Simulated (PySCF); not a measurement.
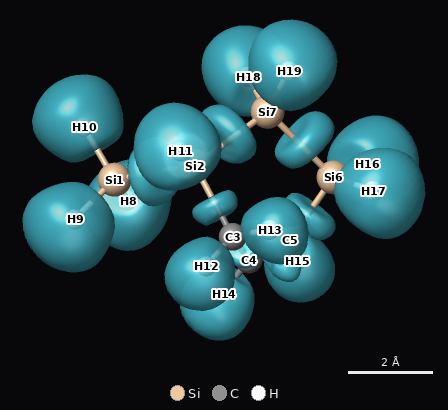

Figure 1: C3H12Si4. Isosurface of the ELF at 0.8 (cyan), seen across its widest extent. Core shells and regions of very low density are left out.

Geometry: GFN2-xTB.

The calculation used PySCF, PBE0/pcSseg-1, SCF density, gas phase, non-relativistic.

```yaml
atoms:
  - { symbol: Si, position_ang: [-2.6762, -0.9974, -0.2883] }
  - { symbol: Si, position_ang: [-0.8898, -0.3704, 1.0514] }
  - { symbol: C, position_ang: [0.6856, -1.3298, 0.4547] }
  - { symbol: C, position_ang: [1.0194, -0.9902, -0.9514] }
  - { symbol: C, position_ang: [1.5423, 0.1653, -1.3618] }
  - { symbol: Si, position_ang: [1.8811, 1.6441, -0.2496] }
  - { symbol: Si, position_ang: [-0.0767, 1.8181, 0.9948] }
  - { symbol: H, position_ang: [-2.4273, -0.6497, -1.6910] }
  - { symbol: H, position_ang: [-2.9937, -2.4292, -0.2803] }
  - { symbol: H, position_ang: [-3.9029, -0.3013, 0.1079] }
  - { symbol: H, position_ang: [-1.0878, -0.8771, 2.4292] }
  - { symbol: H, position_ang: [0.5372, -2.4042, 0.5540] }
  - { symbol: H, position_ang: [1.5086, -1.0539, 1.1160] }
  - { symbol: H, position_ang: [0.7816, -1.7595, -1.6800] }
  - { symbol: H, position_ang: [1.7267, 0.2803, -2.4228] }
  - { symbol: H, position_ang: [2.2367, 2.7792, -1.1103] }
  - { symbol: H, position_ang: [3.0615, 1.3759, 0.5883] }
  - { symbol: H, position_ang: [-1.0654, 2.7276, 0.3934] }
  - { symbol: H, position_ang: [0.1295, 2.3813, 2.3382] }
```

Q: Identify the bonds, lone pairs and shells in this picture.

A: At this value the surface marks out two regions between bonded C–C atoms (shared pairs), two regions between bonded C–Si atoms (shared pairs), three regions between bonded Si–Si atoms (shared pairs) and twelve regions around hydrogen nuclei. Along the contacts the grid gives the following. C–C (1.33 Å): the ELF peaks at about 0.90 between the atoms (a short, multiple covalent bond). C–Si (1.88 Å): the ELF peaks at about 0.95 between the atoms (localised, covalent bonding).

Cost: the PBE0/pcSseg-1 NMR shielding run behind this (19 atoms in its input) needed 54 s of wall time on one thread of Arm Neoverse V1, with a peak memory of 0.93 GiB. The host was shared, so the time is rough.
